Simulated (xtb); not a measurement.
**CH8B2Si (SMILES BB(C)[SiH3]): a chain of runs**

We compute a geometry optimisation (singlet CH8B2Si, GFN-FF), then the harmonic vibrations (singlet CH8B2Si, GFN-FF) of CH8B2Si. 

Program for the calculation: xtb 6.7.1 later snapshot.

7 further runs of the same task are left out: 1 that didn't finish, 6 set aside as unsound or not needed.

**1. The structure to begin with**

CH8B2Si has 12 atoms, charge 0, and is taken as a singlet. As SMILES, `BB(C)[SiH3]`. All atoms were displaced at random from a relaxed shape. The run starts from this shape.

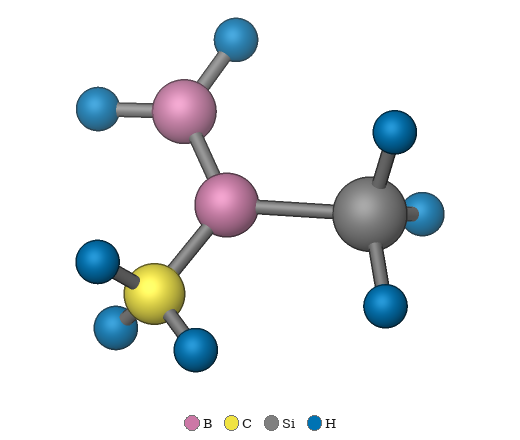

The structure, seen from a chosen angle (boron pink, carbon yellow, silicon grey, hydrogen blue).

**2. A structure relaxation at GFN-FF (ALPB furane) (run 1)**

.CHRG

```
0
```

.UHF

```
0
```

struc.tmol

```
$coord
     -0.213049613016      3.415182972290     -0.021087453825  b
     -0.082777563163      0.426367567143      0.166821242830  b
     -0.671476383863     -0.986461603494      2.792984976579  c
      0.891398930795     -1.669699642757     -2.800640257110  si
     -0.932509922636      4.664176667374      1.756426733521  h
      0.152255233861      4.671482348572     -2.018805757294  h
     -0.354760175102     -3.051250066579      2.608823606830  h
      0.813969292565     -0.343769527961      4.236958723476  h
     -2.509633772274     -0.600526616514      3.524666145047  h
      0.867930422053     -4.285651296529     -2.039524714525  h
      3.235201676729     -0.893077007594     -3.631333625877  h
     -1.123109589292     -1.135453280338     -4.712553656165  h
$end
```

Launch:

```
$ xtb struc.tmol -o vtight --alpb furane --pop --gfnff --parallel 1 | tee struc.out
```

The log of the run:

```text
* xtb version 6.7.1
   ID    Z sym.   atoms
    1    5 b      1, 2
    2    6 c      3
    3   14 si     4
    4    1 h      5-12

           -------------------------------------------------
          |                Calculation Setup                |
           -------------------------------------------------

          program call               : xtb struc.tmol -o vtight --alpb furane --pop --gfnff --parallel 1
          coordinate file            : struc.tmol
          omp threads                :                     1

          charge from .CHRG file: 0

          ==================== Thresholds ====================
          CN  :   150.00000
          rep :   500.00000
          disp:  2500.00000
          HB1 :   250.00000
          HB2 :   450.00000

          Pauling EN used:
          Z : 1  EN :  2.20
          Z : 5  EN :  2.04
          Z : 6  EN :  2.55
          Z :14  EN :  1.90
          electric field strengths (au): 0.000

           -------------------------------------------------
          |           Force Field Initialization            |
           -------------------------------------------------

          distances ...
          ----------------------------------------
          generating topology and atomic info file ...
          pair mat ...
          computing topology distances matrix with Floyd-Warshall algo ...
          making topology EEQ charges ...
          #fragments for EEQ constrain: 1
          ----------------------------------------
          generating topology and atomic info file ...
          pair mat ...
          computing topology distances matrix with Floyd-Warshall algo ...
          making topology EEQ charges ...
          #fragments for EEQ constrain: 1
          rings ...
          # BATM   74
          # H in HB   5

  atom   neighbors  erfCN metchar sp-hybrid imet pi  qest     coordinates
    1  b       3    2.69   0.07         2    0    0  -0.042   -0.213050    3.415183   -0.021087
    2  b       3    2.75   0.02         2    0    0  -0.114   -0.082778    0.426368    0.166821
    3  c       4    3.47   0.00         3    0    0  -0.038   -0.671476   -0.986462    2.792985
[... 8 lines of this table left out ...]
   12  h       1    0.95   0.01         0    0    0  -0.003   -1.123110   -1.135453   -4.712554

          #atoms :   12
          #bonds :   11
          #angl  :   18
          #tors  :   16
          #nmol  :   1
          #optfrag :   1
           -------------------------------------------------
          |                   G F N - F F                   |
          |          A general generic force-field          |
          |                  Version 1.0.3                  |
           -------------------------------------------------
      * Solvation model:               ALPB
        Solvent                        furane
        Parameter file                 internal GFN-FF/ALPB
        Dielectric constant                2.9400E+00
        Reference state                gsolv [1 M gas/solution]
        Free energy shift                  1.9439E-03 Eh       1.2198E+00 kcal/mol
        Temperature                        2.9815E+02 K
        Density                            9.3600E-01 kg/L
        Solvent mass                       6.8070E+01 g/mol
        Interaction kernel             P16
        Born radius scaling (c1)           1.3474E+00
        Born radii integrator          GBOBC
        Born offset                        0.0000E+00 a0       0.0000E+00 AA
        H-bond correction              true
        Ion screening                  false
        Surface tension                    1.0000E-05 Eh       1.5569E+01 dyn/cm
        Grid points                               230 per atom
          Number of HB bonds (bound hydrogen)     0
          Number of HB bonds (unbound hydrogen)   0
          Number of XB bonds                      0

 E+G (total)                   0 d,  0 h,  0 min,  0.000 sec
 distance/D3 list               ...        0 min,  0.000 sec (  0.461%)
 non bonded repulsion           ...        0 min,  0.000 sec (  3.624%)
 dCN                            ...        0 min,  0.000 sec (  2.009%)
 EEQ energy and q               ...        0 min,  0.000 sec (  6.359%)
 D3                             ...        0 min,  0.000 sec (  4.580%)
 EEQ gradient                   ...        0 min,  0.000 sec ( 12.066%)
 bonds                          ...        0 min,  0.000 sec (  4.046%)
 bend and torsion               ...        0 min,  0.000 sec (  6.664%)
 bonded ATM                     ...        0 min,  0.000 sec (  2.403%)
 HB/XB (incl list setup)        ...        0 min,  0.000 sec (  6.414%)
 GBSA                           ...        0 min,  0.000 sec ( 58.288%)

         :::::::::::::::::::::::::::::::::::::::::::::::::::::
         ::                     SUMMARY                     ::
         :::::::::::::::::::::::::::::::::::::::::::::::::::::
         :: total energy              -1.249190174998 Eh    ::
         :: total w/o Gsolv           -1.243203915726 Eh    ::
         :: w/o Gsasa/hb/shift        -1.243346327277 Eh    ::
         :: gradient norm              0.102359753686 Eh/a0 ::
         ::.................................................::
         :: bond energy               -1.288896480161 Eh    ::
         :: angle energy               0.015561871362 Eh    ::
         :: torsion energy             0.000284405674 Eh    ::
         :: repulsion energy           0.039717625888 Eh    ::
         :: electrostat energy        -0.004584484415 Eh    ::
         :: dispersion energy         -0.005232963704 Eh    ::
         :: HB energy                  0.000000000000 Eh    ::
         :: XB energy                  0.000000000000 Eh    ::
[... 31 lines left out ...]
          :   grad. convergence          0.2000000E-03 Eh/α :
[... 29 lines left out ...]
 * total energy  :    -1.2610220 Eh     change       -0.1183179E-01 Eh
[... 17 lines left out ...]
 * total energy  :    -1.2674235 Eh     change       -0.1135317E-02 Eh
[... 17 lines left out ...]
 * total energy  :    -1.2689810 Eh     change       -0.1567324E-03 Eh
[... 17 lines left out ...]
 * total energy  :    -1.2690769 Eh     change       -0.2510006E-04 Eh
[... 17 lines left out ...]
 * total energy  :    -1.2691175 Eh     change       -0.1849074E-04 Eh
[... 17 lines left out ...]
 * total energy  :    -1.2691505 Eh     change       -0.1506855E-04 Eh
[... 17 lines left out ...]
 * total energy  :    -1.2691617 Eh     change       -0.3691884E-05 Eh
[... 17 lines left out ...]
 * total energy  :    -1.2691664 Eh     change       -0.1957137E-05 Eh
[... 17 lines left out ...]
 * total energy  :    -1.2691686 Eh     change       -0.7506604E-06 Eh
[... 17 lines left out ...]
 * total energy  :    -1.2691695 Eh     change       -0.4504412E-06 Eh
[... 28 lines left out ...]
 * total energy  :    -1.2691710 Eh     change       -0.3996461E-06 Eh
[... 17 lines left out ...]
 * total energy  :    -1.2691718 Eh     change       -0.2893842E-06 Eh
[... 17 lines left out ...]
 * total energy  :    -1.2691727 Eh     change       -0.4639814E-06 Eh
[... 17 lines left out ...]
 * total energy  :    -1.2691732 Eh     change       -0.2416331E-06 Eh
[... 17 lines left out ...]
 * total energy  :    -1.2691737 Eh     change       -0.2219972E-06 Eh
[... 17 lines left out ...]
 * total energy  :    -1.2691739 Eh     change       -0.1008272E-06 Eh
[... 17 lines left out ...]
 * total energy  :    -1.2691743 Eh     change       -0.2124333E-06 Eh
[... 17 lines left out ...]
 * total energy  :    -1.2691748 Eh     change       -0.2397266E-06 Eh
[... 17 lines left out ...]
 * total energy  :    -1.2691754 Eh     change       -0.3760937E-06 Eh
[... 17 lines left out ...]
 * total energy  :    -1.2691758 Eh     change        0.2217363E-06 Eh
[... 17 lines left out ...]
 * total energy  :    -1.2691772 Eh     change       -0.2851549E-06 Eh
[... 28 lines left out ...]
 * total energy  :    -1.2691777 Eh     change       -0.8504143E-07 Eh
[... 7 lines left out ...]
 total energy gain   :        -0.0199876 Eh      -12.5424 kcal/mol
[... 14 lines left out ...]
================
 final structure:
================
$coord
        0.10569616310981        3.51073715568247        0.24034779460671      b
        0.01804179020486        0.45893740428319        0.44067978672729      b
       -0.62933481173388       -0.88515811805337        2.95783107506509      c
[... 8 lines of this table left out ...]
       -0.96134407478411       -1.48754590073289       -4.81429010753332      h
$end

 Bond Distances (Angstroems)
 ---------------------------
B1-B2=1.6191         B1-H5=1.1628         B1-H6=1.1628         B2-B1=1.6191         B2-C3=1.5484         B2-Si4=1.9783
C3-B2=1.5484         C3-H7=1.0873         C3-H8=1.0873         C3-H9=1.0873         Si4-B2=1.9783        Si4-H10=1.4512
Si4-H11=1.4505       Si4-H12=1.4509       H5-B1=1.1628         H6-B1=1.1628         H7-C3=1.0873         H8-C3=1.0873
H9-C3=1.0873         H10-Si4=1.4512       H11-Si4=1.4505       H12-Si4=1.4509
 B  H  Rav=1.1628 sigma=0.0000  Rmin=1.1628  Rmax=1.1628     2
 B  B  Rav=1.6191 sigma=0.0000  Rmin=1.6191  Rmax=1.6191     1
 C  H  Rav=1.0873 sigma=0.0000  Rmin=1.0873  Rmax=1.0873     3
 C  B  Rav=1.5484 sigma=0.0000  Rmin=1.5484  Rmax=1.5484     1
 Si H  Rav=1.4509 sigma=0.0003  Rmin=1.4505  Rmax=1.4512     3
 Si B  Rav=1.9783 sigma=0.0000  Rmin=1.9783  Rmax=1.9783     1

 selected bond angles (degree)
 --------------------
H5-B1-B2=117.05                H6-B1-B2=115.79                H6-B1-H5=115.78                C3-B2-B1=121.39
Si4-B2-B1=117.66               Si4-B2-C3=120.95               H7-C3-B2=110.02                H8-C3-B2=109.98
H8-C3-H7=108.92                H9-C3-B2=109.98                H9-C3-H7=108.92                H9-C3-H8=108.99
H10-Si4-B2=123.04              H11-Si4-B2=120.67              H11-Si4-H10= 94.61             H12-Si4-B2=122.02
H12-Si4-H10= 94.76             H12-Si4-H11= 94.52

 selected dihedral angles (degree)
 ---------------------------------
C3-B2-B1-H5=331.24            C3-B2-B1-H6=189.15            Si4-B2-B1-H5=150.61           Si4-B2-B1-H6=  8.52
H7-C3-B2-B1=187.85            H7-C3-B2-Si4=  8.50           H8-C3-B2-B1=307.83            H8-C3-B2-Si4=128.48
H9-C3-B2-B1= 67.87            H9-C3-B2-Si4=248.52           H10-Si4-B2-B1=170.83          H10-Si4-B2-C3=350.21
H11-Si4-B2-B1= 51.01          H11-Si4-B2-C3=230.38          H12-Si4-B2-B1=292.40          H12-Si4-B2-C3=111.77
           -------------------------------------------------
          |                Final Singlepoint                |
           -------------------------------------------------
         :::::::::::::::::::::::::::::::::::::::::::::::::::::
         ::                     SUMMARY                     ::
         :::::::::::::::::::::::::::::::::::::::::::::::::::::
         :: total energy              -1.269177730867 Eh    ::
         :: total w/o Gsolv           -1.263185006708 Eh    ::
         :: w/o Gsasa/hb/shift        -1.263322148799 Eh    ::
         :: gradient norm              0.000066512752 Eh/a0 ::
         ::.................................................::
         :: bond energy               -1.304531500841 Eh    ::
         :: angle energy               0.005853521446 Eh    ::
         :: torsion energy             0.000353426278 Eh    ::
         :: repulsion energy           0.045135148341 Eh    ::
         :: electrostat energy        -0.004784990567 Eh    ::
         :: dispersion energy         -0.005160868309 Eh    ::
         :: HB energy                  0.000000000000 Eh    ::
         :: XB energy                  0.000000000000 Eh    ::
         :: bonded atm energy         -0.000049743055 Eh    ::
         :: external energy            0.000000000000 Eh    ::
         :: -> Gsolv                  -0.005992724159 Eh    ::
         ::    -> Gborn               -0.000137142091 Eh    ::
         ::    -> Gsasa               -0.007799336653 Eh    ::
         ::    -> Ghb                 -0.000000161738 Eh    ::
         ::    -> Gshift               0.001943916323 Eh    ::
         :: add. restraining           0.000000000000 Eh    ::
         :: total charge               0.000000000000 e     ::
         :::::::::::::::::::::::::::::::::::::::::::::::::::::

           -------------------------------------------------
          |                Property Printout                |
           -------------------------------------------------

molecular dipole:
                 x           y           z       tot (Debye)
 q only:       -0.038      -0.083      -0.012       0.233
           -------------------------------------------------
          |                Geometry Summary                 |
           -------------------------------------------------

      molecular mass/u    :       69.7818167
   center of mass at/Å    :        0.1078530      -0.0861359      -0.2496211
  moments of inertia/u·Å² :        0.6609186E+02   0.1336471E+03   0.1915194E+03
rotational constants/cm⁻¹ :        0.2550637E+00   0.1261354E+00   0.8802049E-01

 * 11 selected distances

     #   Z          #   Z                                           value/Å
     1   5          2   5                                         1.6190833
     2   5          3   6                                         1.5483965
     2   5          4  14                                         1.9783222 (max)
     1   5          5   1                                         1.1627519
     1   5          6   1                                         1.1627737
     3   6          7   1                                         1.0873142
     3   6          8   1                                         1.0873100 (min)
     3   6          9   1                                         1.0873274
     4  14         10   1                                         1.4512262
     4  14         11   1                                         1.4505419
     4  14         12   1                                         1.4509349

 * 6 distinct bonds (by element types)

   Z      Z             #   av. dist./Å        max./Å        min./Å
   1 H    5 B           2     1.1627628     1.1627737     1.1627519
   5 B    5 B           1     1.6190833     1.6190833     1.6190833
   1 H    6 C           3     1.0873172     1.0873274     1.0873100
   5 B    6 C           1     1.5483965     1.5483965     1.5483965
   1 H   14 Si          3     1.4509010     1.4512262     1.4505419
   5 B   14 Si          1     1.9783222     1.9783222     1.9783222

optimized geometry written to: xtbopt.tmol

           -------------------------------------------------
          | TOTAL ENERGY               -1.269177730867 Eh   |
          | GRADIENT NORM               0.000066512752 Eh/α |
           -------------------------------------------------
########################################################################
[WARNING] Runtime exception occurred
-1- gfnff_setup: Could not read topology file.
########################################################################

------------------------------------------------------------------------
------------------------------------------------------------------------
 total:
 * wall-time:     0 d,  0 h,  0 min,  0.024 sec
 *  cpu-time:     0 d,  0 h,  0 min,  0.024 sec
 * ratio c/w:     0.997 speedup
 SCF:
 * wall-time:     0 d,  0 h,  0 min,  0.001 sec
 *  cpu-time:     0 d,  0 h,  0 min,  0.001 sec
 * ratio c/w:     1.000 speedup
 ANC optimizer:
 * wall-time:     0 d,  0 h,  0 min,  0.020 sec
 *  cpu-time:     0 d,  0 h,  0 min,  0.020 sec
 * ratio c/w:     0.997 speedup
```

Standard error:

```text
normal termination of xtb
```

Wall time 0.039 s (1 thread of Arm Neoverse N1, shared host).

The path in brief:

```csv
step,energy from the first frame kept (eV)
0,0.0000
2,-0.4653
4,-0.5343
6,-0.5405
8,-0.5417
10,-0.5427
12,-0.5434
14,-0.5435
16,-0.5436
18,-0.5437
20,-0.5437
22,-0.5437
24,-0.5437
26,-0.5438
28,-0.5438
30,-0.5438
32,-0.5438
34,-0.5438
36,-0.5438
38,-0.5438
40,-0.5439
42,-0.5439
43,-0.5439
```

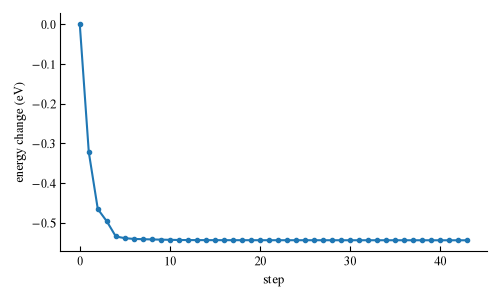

Energy along the run.

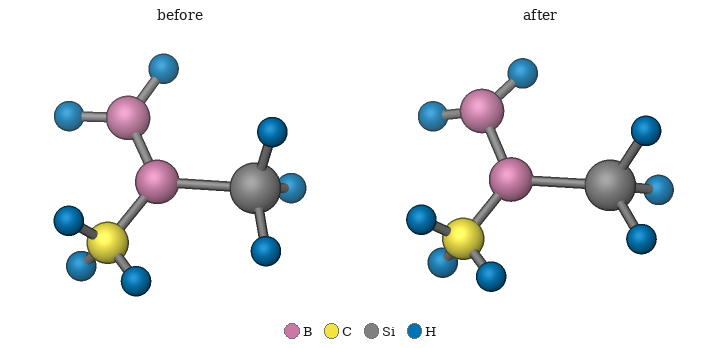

Before and after, at one scale.

After the run. Bond lengths: B1–B2 1.619 Å, B2–C3 1.548 Å, B2–Si4 1.978 Å, B1–H5 1.163 Å, B1–H6 1.163 Å, C3–H7 1.087 Å, C3–H8 1.087 Å, C3–H9 1.087 Å, Si4–H10 1.451 Å, Si4–H11 1.451 Å, Si4–H12 1.451 Å. Some angles: B1–B2–C3 121.4°, B1–B2–Si4 117.7°, C3–B2–Si4 121.0°, B2–B1–H5 117.1°, B2–B1–H6 115.8°, B2–C3–H7 110.0°, B2–C3–H8 110.0°, B2–C3–H9 110.0°, B2–Si4–H10 123.0°, B2–Si4–H11 120.7°.

(Continued in part 2 of 2.)
